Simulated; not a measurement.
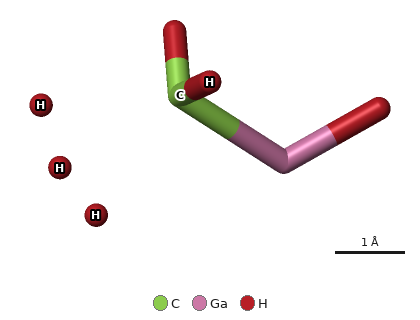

Fig. 1: The input geometry (stick view, seen at a tilt). Sticks mark near contacts.

# Single-point calculation, with input and output: C2H6Ga (charge +1)

System: C2H6Ga, charge +1.
Method: RKS BHLYP/x2c-TZVPPall.

The geometry comes from this level: PBE0-D4/def2-TZVP.

Input
```yaml
crystal:
  periodic: [false, false, false]
  atoms:
    - {symbol: C, position_ang: [0.406631, -0.240128, -0.046699]}
    - {symbol: C, position_ang: [0.406631, -0.240128, -0.046699]}
    - {symbol: Ga, position_ang: [-0.162636, -0.399947, 1.903991]}
    - {symbol: H, position_ang: [-1.527375, 0.229648, -0.983735]}
    - {symbol: H, position_ang: [-0.067946, 0.609069, -1.933509]}
    - {symbol: H, position_ang: [-0.616688, 1.649813, -0.588311]}
    - {symbol: H, position_ang: [1.360254, 0.161698, 0.049868]}
    - {symbol: H, position_ang: [0.488891, -1.280210, -0.347190]}
    - {symbol: H, position_ang: [0.684813, -1.347345, 2.882627]}
basis:
  gaussian: {orbitals: x2c-TZVPPall}
total_charge: 1
hamiltonian: {xc: {name: BHLYP}}
output: {forces: true}
```

Launched with:
```bash
dft run in.yaml --threads 4 --pin off --events-out ev --progress --plain --max-ram 10444MiB
```

Output
```
Error: two nuclei lie on one point
```

Outcome

```json
{"quantity": "outcome", "value": "refused by the program"}
{"quantity": "hardware", "value": "4 threads of INTEL XEON PLATINUM @ 2.30GHz, 23 GiB of memory available, shared host"}
```

What went wrong

The input was spoiled on purpose: two atoms are placed far too close. The program refused the input: “two nuclei lie on one point”

Timing: the run behind this (9 atoms in its input) lasted 0.05 s of wall time on 4 threads of Intel Xeon Platinum 8581C. The machine was shared with other jobs. The program was a development build.
